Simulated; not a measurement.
**Geometry relaxation of Zr**

System: Zr (2 atoms in the cell).
Method: DFT, PBEsol, PAW with the program's default frozen-core files, scalar-relativistic, no spin polarisation.

The structure was built on a prototype by a generator; it need not be a known phase. It belongs to a series of runs on one base structure; here: bulk cell relaxed. Figures and captions count atoms from 1; the log counts them from 0 in places.

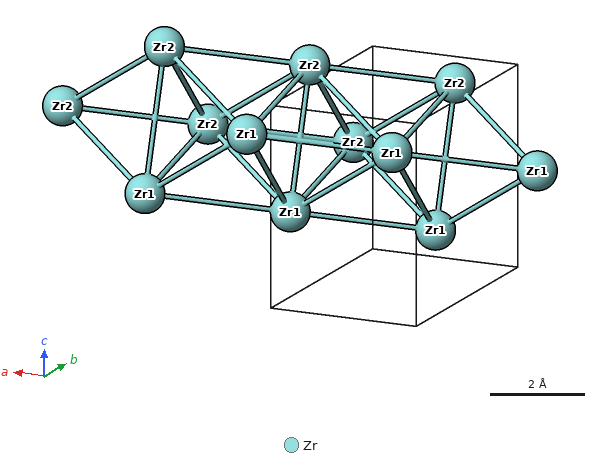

*The starting structure (ball-and-stick view of the cell of the calculation, repeated 3 × 2 × 1, seen at an oblique angle; atoms are numbered from 1 in the order of the input).*

Near neighbours in the crystal (not all of them lie inside the picture): Zr has 12 Zr at 3.16 to 3.18 Å.

### Input file
```yaml
crystal:
  lattice:
    - [3.1757268793, 0.0, 0.0]
    - [-1.5878634396, 2.7502601529, 0.0]
    - [0.0, 0.0, 5.1446775444]
  atoms:
    - { symbol: Zr, position: [0.3333333333, 0.6666666667, 0.25] }
    - { symbol: Zr, position: [0.6666666667, 0.3333333333, 0.75] }
kpoints:
  mp_grid: { grid: [16, 16, 9] }
scf:
  occupations: { method: fermi_dirac, width: 0.05 }
hamiltonian:
  xc: pbesol
  pseudopotentials: { kind: paw }
output:
  forces: true
  stress: true
relax:
  f_tol: 0.005
  max_steps: 40
  cell: {}
```

Run as:
```bash
dft run input.yaml --threads 2 --pin off --max-ram 4096MiB --backend cpu --events-out ev --progress --plain --runs-dir out
```

### The program's output
```
Engine: dft, x86_64-unknown-linux-gnu
Pseudopotentials: kind: paw
Pseudopotential: Zr, paw, valence charge 12, recommended cutoff 420 eV (normal), Zr.paw
Functional definition: PBEsol
  exchange = pbesol_x
  correlation = pbesol_c
Crystal: 2 atoms, lattice volume = 44.934 Å³
Basis set: ecut = 420 eV, 881 PW (Γ), exchange–correlation on 48×48×72 points (8 copies of the dense FFT grid, shifted against one another)
Bands: 16, of which v1, the nominal top of the filled ones, is band 12 counted from 1 (11 counted from 0)
Symmetry: 24 space group operations
Space group: P63/mmc (ITA 194), of the structure as read, at distance tolerance 3.6e-5 Å
k-points: 150 of 2304
Non-local potential: Zr, projectors of the file, l = 0: 3, l = 1: 2, l = 2: 2, l = 3: 2
PAW form: soft (Blöchl's): semilocal exchange-correlation on the pseudo side does not see the compensation charge
PAW frozen core: Zr, regenerated for the run's functional, and the local potential with it (the file was generated under x = pbe(κ = 0.804, μ = 0.2195149727645171), c = pbe(β = 0.06672455060314922))
PAW one-centre angular grid: Zr, 590 points (default); XC on 64 Gauss nodes
Initial density: superposition of atomic densities (neutral atoms: chi_scale 0, normalization atom), corrected by the library's trained network
Initial wavefunctions: pseudopotential atomic-orbital guess
Functional: x = pbesol(κ = 0.804, μ = 0.12345679012345678), c = pbesol(β = 0.046)
SCF iter   1: F=—  HF=-8257.280209 eV  |F-HF|=—  |Δ(HF+E_count)|=         —  Δρ=3.41e-3  dr2=2.09e-3  ethr=1.77e-3  ⟨swp⟩=4.8  Hψ=10245  notcnv=0
preconditioner: auto → Kerker (q_TF=auto, 2.458 Å⁻¹)  [metal: Δε(μ)=0.006 eV  Ē_g=3.242 eV  σ=0.050 eV  W_gap=0.03  n_scr=10 (ndim 8)  ℏωp=15.7 eV  f_vac=0.000  D(μ)=1.93/eV (n_scr^D=22)]
SCF iter   2: F=—  HF=-8257.279106 eV  |F-HF|=—  |Δ(HF+E_count)|=   1.10e-3  Δρ=1.97e-3  dr2=6.61e-4  ethr=8.69e-6  ⟨swp⟩=2.7  Hψ=5178  notcnv=0
SCF iter   3: F=—  HF=-8257.279206 eV  |F-HF|=—  |Δ(HF+E_count)|=   1.00e-4  Δρ=2.06e-4  dr2=1.66e-5  ethr=2.75e-6  ⟨swp⟩=2.1  Hψ=2849  notcnv=0
SCF iter   4: F=—  HF=-8257.279200 eV  |F-HF|=—  |Δ(HF+E_count)|=   6.41e-6  Δρ=7.92e-5  dr2=1.93e-6  ethr=6.94e-8  ⟨swp⟩=2.8  Hψ=3961  notcnv=0
iter 5 did not close the SCF: its close was put off for the readings that it lacked (scf_convergence_deferred on its scf_iter line)
SCF iter   5: F=-8257.279200 eV  HF=-8257.279200 eV  |F-HF|=1.12e-8  |Δ(HF+E_count)|=   3.39e-7  Δρ=1.12e-5  dr2=4.42e-8  ethr=8.04e-9  ⟨swp⟩=2.8  Hψ=4165  notcnv=0
SCF iter   6: F=-8257.279200 eV  HF=-8257.279200 eV  |F-HF|=1.40e-9  |Δ(HF+E_count)|=   6.01e-9  Δρ=3.09e-6  dr2=2.69e-9  ethr=1.84e-10  ⟨swp⟩=2.0  Hψ=7222  notcnv=0
SCF 1 converged in 6 iterations: F = -8257.279200 eV  dr2 = 2.69e-9
  greatest PAW one-centre occupation: 0.997 electrons in one spin orbital (limit 2), on the Zr atom at site 1 (counted from 0), in its partial waves of l = 0
relax step   1: F+E_penalty+E_count = -8257.27919963 eV  Δ(F+E_penalty+E_count) = +0.000e0 eV  max|allowed force component| = 4.626e-17 eV/Å  Δτ_max = 0.0000 Å  P = -0.049 GPa  Ω = 44.934 Å³  (6 SCF iters, dr2 threshold 1.00e-7 eV, accepted)
Crystal: 2 atoms, lattice volume = 44.886 Å³
Basis set: ecut = 420 eV, 857 PW (Γ), exchange–correlation on 48×48×72 points (8 copies of the dense FFT grid, shifted against one another)
Initial density: handed on by an earlier stage of this run
Initial wavefunctions: those handed on with the density
iter 1 solved again at ethr=1.16e-7 eV; its pass at ethr=3.10e-3 eV (dr2=2.78e-5 eV) is discarded
SCF iter   1: F=—  HF=-8257.279855 eV  |F-HF|=—  |Δ(HF+E_count)|=         —  Δρ=3.64e-4  dr2=4.44e-5  ethr=1.16e-7  ⟨swp⟩=3.0  Hψ=16654  notcnv=0
preconditioner: auto → Kerker (q_TF=auto, 2.458 Å⁻¹)  [metal: Δε(μ)=0.004 eV  Ē_g=3.240 eV  σ=0.050 eV  W_gap=0.02  n_scr=10 (ndim 8)  ℏωp=15.7 eV  f_vac=0.000  D(μ)=1.91/eV (n_scr^D=22)]
SCF iter   2: F=—  HF=-8257.279843 eV  |F-HF|=—  |Δ(HF+E_count)|=   1.20e-5  Δρ=2.17e-4  dr2=1.77e-5  ethr=1.16e-7  ⟨swp⟩=1.0  Hψ=2400  notcnv=0
SCF iter   3: F=-8257.279838 eV  HF=-8257.279838 eV  |F-HF|=9.90e-10  |Δ(HF+E_count)|=   4.96e-6  Δρ=2.25e-5  dr2=1.21e-7  ethr=8.33e-10  ⟨swp⟩=3.4  Hψ=9560  notcnv=0
SCF 2 converged in 3 iterations: F = -8257.279838 eV  dr2 = 1.21e-7
relax step   2: F+E_penalty+E_count = -8257.27983804 eV  Δ(F+E_penalty+E_count) = -6.384e-4 eV  max|allowed force component| = 2.776e-17 eV/Å  Δτ_max = 0.0000 Å  P = +0.114 GPa  Ω = 44.886 Å³  energy of the carried Pulay correction = +6.180e-6 eV  (3 SCF iters, dr2 threshold 2.00e-7 eV, accepted)
Crystal: 2 atoms, lattice volume = 44.990 Å³
iter 1 solved again at ethr=2.97e-9 eV; its pass at ethr=3.10e-3 eV (dr2=7.12e-7 eV) is discarded
SCF iter   1: F=—  HF=-8257.279834 eV  |F-HF|=—  |Δ(HF+E_count)|=         —  Δρ=4.88e-5  dr2=8.22e-7  ethr=2.97e-9  ⟨swp⟩=3.4  Hψ=16534  notcnv=0
preconditioner: auto → Kerker (q_TF=auto, 2.457 Å⁻¹)  [metal: Δε(μ)=0.006 eV  Ē_g=3.233 eV  σ=0.050 eV  W_gap=0.03  n_scr=10 (ndim 8)  ℏωp=15.7 eV  f_vac=0.000  D(μ)=1.90/eV (n_scr^D=22)]
SCF iter   2: F=—  HF=-8257.279828 eV  |F-HF|=—  |Δ(HF+E_count)|=   5.25e-6  Δρ=2.77e-5  dr2=2.90e-7  ethr=2.97e-9  ⟨swp⟩=1.0  Hψ=2408  notcnv=0
SCF iter   3: F=-8257.279828 eV  HF=-8257.279828 eV  |F-HF|=2.44e-9  |Δ(HF+E_count)|=   1.26e-8  Δρ=4.16e-6  dr2=8.20e-9  ethr=1.52e-10  ⟨swp⟩=2.8  Hψ=9329  notcnv=0
SCF 3 converged in 3 iterations: F = -8257.279828 eV  dr2 = 8.20e-9
relax step   3: F+E_penalty+E_count = -8257.27982845 eV  Δ(F+E_penalty+E_count) = +9.590e-6 eV  max|allowed force component| = 6.245e-17 eV/Å  Δτ_max = 0.0000 Å  P = -0.112 GPa  Ω = 44.990 Å³  energy of the carried Pulay correction = -3.697e-6 eV  (3 SCF iters, dr2 threshold 3.64e-8 eV, accepted)
Crystal: 2 atoms, lattice volume = 44.939 Å³
iter 1 solved again at ethr=5.21e-10 eV; its pass at ethr=3.10e-3 eV (dr2=1.25e-7 eV) is discarded
SCF iter   1: F=—  HF=-8257.279858 eV  |F-HF|=—  |Δ(HF+E_count)|=         —  Δρ=2.48e-5  dr2=1.36e-7  ethr=5.21e-10  ⟨swp⟩=3.2  Hψ=16451  notcnv=0
preconditioner: auto → Kerker (q_TF=auto, 2.457 Å⁻¹)  [metal: Δε(μ)=0.006 eV  Ē_g=3.236 eV  σ=0.050 eV  W_gap=0.03  n_scr=10 (ndim 8)  ℏωp=15.7 eV  f_vac=0.000  D(μ)=1.91/eV (n_scr^D=22)]
SCF iter   2: F=—  HF=-8257.279852 eV  |F-HF|=—  |Δ(HF+E_count)|=   5.25e-6  Δρ=1.30e-5  dr2=3.64e-8  ethr=5.21e-10  ⟨swp⟩=2.0  Hψ=4043  notcnv=0
SCF iter   3: F=-8257.279852 eV  HF=-8257.279852 eV  |F-HF|=1.46e-10  |Δ(HF+E_count)|=   1.07e-8  Δρ=1.36e-6  dr2=6.41e-10  ethr=1.49e-10  ⟨swp⟩=4.0  Hψ=8272  notcnv=0
SCF 4 converged in 3 iterations: F = -8257.279852 eV  dr2 = 6.41e-10
relax step   4: F+E_penalty+E_count = -8257.27985231 eV  Δ(F+E_penalty+E_count) = -2.386e-5 eV  max|allowed force component| = 3.585e-17 eV/Å  Δτ_max = 0.0000 Å  P = -0.000 GPa  Ω = 44.939 Å³  energy of the carried Pulay correction = +1.196e-6 eV  (3 SCF iters, dr2 threshold 3.58e-8 eV, accepted)
Initial wavefunctions: pseudopotential atomic-orbital guess (no wavefunctions were taken with the density)
iter 1 solved again at ethr=6.61e-8 eV; its pass at ethr=3.10e-3 eV (dr2=1.59e-5 eV) is discarded
SCF iter   1: F=—  HF=-8257.279857 eV  |F-HF|=—  |Δ(HF+E_count)|=         —  Δρ=6.28e-6  dr2=2.67e-9  ethr=6.61e-8  ⟨swp⟩=3.7  Hψ=17828  notcnv=0
eigensolver tolerance schedule: the retry pair's looser diagonalisation over-reported the residual by 5933.39 of it (diagonalisation noise at 0.14 of the residual, at the tolerance the schedule requests for it); recorded, not acted on — ethr = c·dr2/N_el stays at c = 1.0e-1
SCF iter   2: F=—  HF=-8257.279851 eV  |F-HF|=—  |Δ(HF+E_count)|=   5.65e-6  Δρ=3.34e-6  dr2=7.97e-10  ethr=1.11e-11  ⟨swp⟩=2.7  Hψ=4465  notcnv=0
SCF iter   3: F=-8257.279851 eV  HF=-8257.279851 eV  |F-HF|=1.82e-12  |Δ(HF+E_count)|=  9.11e-10  Δρ=2.26e-7  dr2=1.48e-11  ethr=1.00e-12  ⟨swp⟩=4.0  Hψ=11740  notcnv=0
SCF 5 converged in 3 iterations: F = -8257.279851 eV  dr2 = 1.48e-11
relax step   5: F+E_penalty+E_count = -8257.27985106 eV  Δ(F+E_penalty+E_count) = +1.246e-6 eV  max|allowed force component| = 2.429e-17 eV/Å  Δτ_max = 0.0000 Å  P = -0.000 GPa  Ω = 44.939 Å³  stress off target by 7.90e-4 GPa  SCF on the basis re-selected at this cell (its energy is not comparable with the rows above)  (3 SCF iters)
```

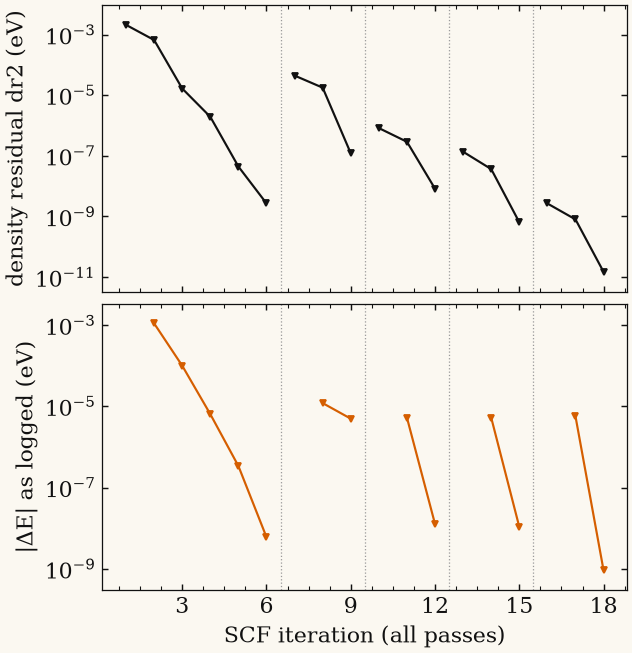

*Convergence of the self-consistent field: density residual dr2 and size of the energy change against the SCF iteration. The dotted lines part the SCF passes of the relaxation: geometry steps, rejected trials and re-solves on a re-selected basis.*

The 5 passes take 3 to 6 iterations each, 18 in all.

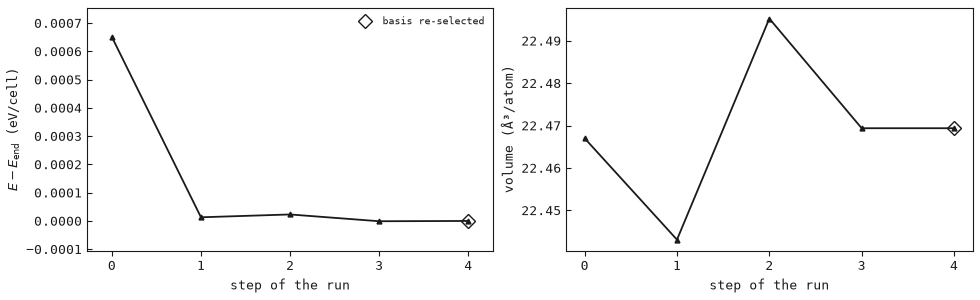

*Progress of the relaxation, step by step (the first geometry is step 0 here and step 1 in the log).*

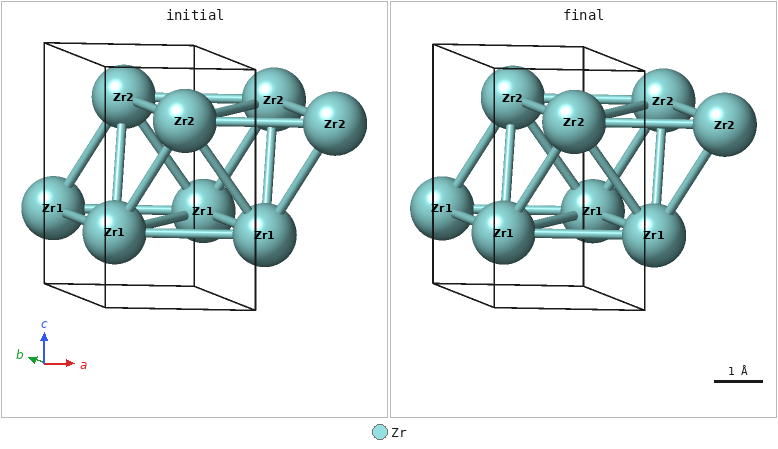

*Before (left) and after (right) the relaxation, at one scale (ball-and-stick view of the cell of the calculation, repeated 2 × 2 × 1, seen slightly off an axis).*

The energy falls by 0.7 meV per cell of the calculation in 3 geometry steps. All forces vanish by symmetry, so only the cell relaxes. The pressure goes from −0.05 to 0.00 GPa. The atoms keep their places relative to the cell (all moves are under 0.005 Å). The drawn cell changes at constant volume: a = b 3.176 → 3.185 Å (+0.3 %), c 5.145 → 5.115 Å (−0.6 %). Among the contacts that change: Zr1–Zr1 3.176 → 3.185 Å, Zr1–Zr2 3.159 → 3.150 Å. The space group stays P6_3/mmc (No. 194). A last SCF at the same geometry on a re-selected plane-wave basis shifts the energy by +0.0 meV per cell of the calculation. (Atoms are counted from 1 in the order of the input.)

```
basis re-selected at this cell: Δ(F+E_penalty+E_count) = +1.246e-6 eV, ΔP = -0.000 GPa vs the last step (what re-selecting the basis moved, of the pressure what is left beyond the Pulay correction that the steps carried, after the strain that the cell walked since its last selection, with what the two solves' SCF thresholds leave and, on support functions, any second-order correction that the steps lacked; it is no measure of the basis error at this ecutwfc). This SCF's stress stands 7.90e-4 GPa from its target on what of the cell is left free (relax.cell.stress_tol is 5.00e-2 GPa) and its largest allowed force component is 2.43e-17 eV/Å (relax.f_tol is 5.00e-3 eV/Å): within both
SCF converged after 3 iterations
Free energy (F): -8257.279851 eV
Harris-Foulkes:  -8257.279851 eV  (|F-HF|=1.82e-12)
Internal energy: -8257.263567 eV  (E = F + TS)
E sigma→0 (E₀):  -8257.271709 eV
Entropy (-TS):   -0.016284 eV (-8.142 meV/atom)
Fermi energy:    14.453488 eV
--- Per-component energies (eV) ---
  E_band       = -180.726224
  E_kinetic    = 666.828142
  E_local      = -1223.059224  (includes V_loc(G=0)·N_el)
  E_nonlocal   = 164.738949
  E_hartree    = 377.657683
  E_xc         = -320.948188
  E_vxc        = -380.734437  (∫ρ·V_xc dr)
  E_paw        = -5800.612615  (= ΣΔE_a)
  E_vpaw       = -163.815040  (= ΣTr[D̂ρ^β])
  E_aug_tail   = 0.000048  (compensation charges beyond the density's cutoff)
  E_ewald      = -2122.199803
  E_core_change = 0.331441  (= ΣΔE_core)
  E_smearing   = -0.016284  (= −TS)
  E_closure    = 0.000000  (closes the sum)
  Σ components = -8257.279851   (vs F -8257.279851, Δ=0.00e0)
--- Forces (eV/Å), atoms counted from 1 ---
  atom   1  Zr    -0.00000000    -0.00000000    -0.00000000
  atom   2  Zr     0.00000000     0.00000000     0.00000000
  max |Σ_I F_I| component: 4.63e-18 eV/Å
--- Stress (GPa, compression-positive) ---
        0.000035      -0.000000       0.000000
       -0.000000       0.000035       0.000000
        0.000000       0.000000      -0.000790
  P = ⅓ Tr σ = -0.0002 GPa (-0.002 kbar)
--- Relaxed structure (4 steps of the walk, 4 accepted, 1 SCFs on fresh bases) ---
  F+E_penalty+E_count = -8257.27985106 eV   max|allowed force component| = 2.429e-17 eV/Å   (the final SCF, on the basis selected at the relaxed cell)
  cell:  # Å, volume = 44.9387 Å³
    - [3.185156814230933, -2.8953308101058705e-11, -1.1182492790613046e-33]
    - [-1.5925784070903923, 2.7584267161755767, -2.0730246437138668e-33]
    - [-1.3470602854217491e-33, -4.9237375949898425e-33, 5.11479957908126]
  atoms:
    - { symbol: Zr, position: [0.3333333333333333, 0.6666666666666666, 0.25] }
    - { symbol: Zr, position: [0.6666666666666667, 0.3333333333333333, 0.75] }
```

### Trajectory as extended XYZ (Å, eV, eV/Å), 5 frames, from step=1 to step=5
```
2
Lattice="3.1757 0.0000 0.0000 -1.5879 2.7503 0.0000 0.0000 0.0000 5.1447" Properties=species:S:1:pos:R:3:forces:R:3 step=1 energy=-8257.27920 pressure_GPa=-0.05
Zr    0.0000    1.8335    1.2862    0.0000   0.0000   0.0000
Zr    1.5879    0.9168    3.8585    0.0000   0.0000   0.0000
2
Lattice="3.1836 0.0000 0.0000 -1.5918 2.7571 0.0000 0.0000 0.0000 5.1139" Properties=species:S:1:pos:R:3:forces:R:3 step=2 energy=-8257.27984 pressure_GPa=0.11
Zr    0.0000    1.8380    1.2785    0.0000   0.0000   0.0000
Zr    1.5918    0.9190    3.8354    0.0000   0.0000   0.0000
2
Lattice="3.1868 0.0000 0.0000 -1.5934 2.7598 0.0000 0.0000 0.0000 5.1155" Properties=species:S:1:pos:R:3:forces:R:3 step=3 energy=-8257.27983 pressure_GPa=-0.11
Zr    0.0000    1.8399    1.2789    0.0000   0.0000   0.0000
Zr    1.5934    0.9199    3.8366    0.0000   0.0000   0.0000
2
Lattice="3.1852 0.0000 0.0000 -1.5926 2.7584 0.0000 0.0000 0.0000 5.1148" Properties=species:S:1:pos:R:3:forces:R:3 step=4 energy=-8257.27985 pressure_GPa=-0.00
Zr    0.0000    1.8390    1.2787    0.0000   0.0000   0.0000
Zr    1.5926    0.9195    3.8361    0.0000   0.0000   0.0000
2
Lattice="3.1852 0.0000 0.0000 -1.5926 2.7584 0.0000 0.0000 0.0000 5.1148" Properties=species:S:1:pos:R:3:forces:R:3 step=5 energy=-8257.27985 pressure_GPa=-0.00
Zr    0.0000    1.8390    1.2787    0.0000   0.0000   0.0000
Zr    1.5926    0.9195    3.8361    0.0000   0.0000   0.0000
```

### Key numbers

- outcome: converged
- space group (tolerance 0.01 Å): P6₃/mmc (194)
- electrons treated: 24
- free energy: −8257.2799 eV
- Fermi energy: 14.453 eV
- pressure: 0.00 GPa
- final volume: 44.94 Å³
- largest force (length of the vector) at the end: under 0.001 eV/Å
- final cell: a = 3.185 Å, b = 3.185 Å, c = 5.115 Å, α = 90.00°, β = 90.00°, γ = 120.00°
- hardware: 2 threads of Intel Xeon (Granite Rapids), 32 GiB of memory available, shared host
- wall time: 5.4 s (CPU time 10 s)
- peak memory: 0.46 GiB
